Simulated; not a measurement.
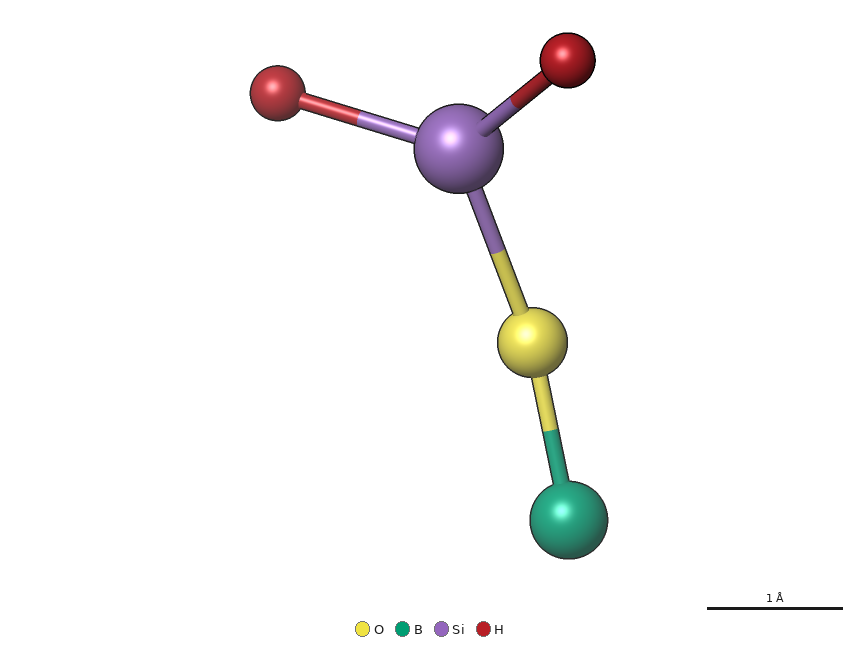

The picture comes from a calculation with the program.

A ball-and-stick model of a molecule.

State: charge +1, singlet.

Give the formula.

Answer. BH₂OSi⁺, 5 atoms: 1 boron, 2 hydrogen, 1 oxygen and 1 silicon.

How many bonds of each kind are drawn?

Answer. 2 Si–H, 1 B–O, 1 O–Si. Sticks follow a distance rule.

The run behind this (5 atoms in its input) needed 12 s of wall time on 2 threads of Arm Neoverse V2. The host was shared with other jobs. The program was a development build.
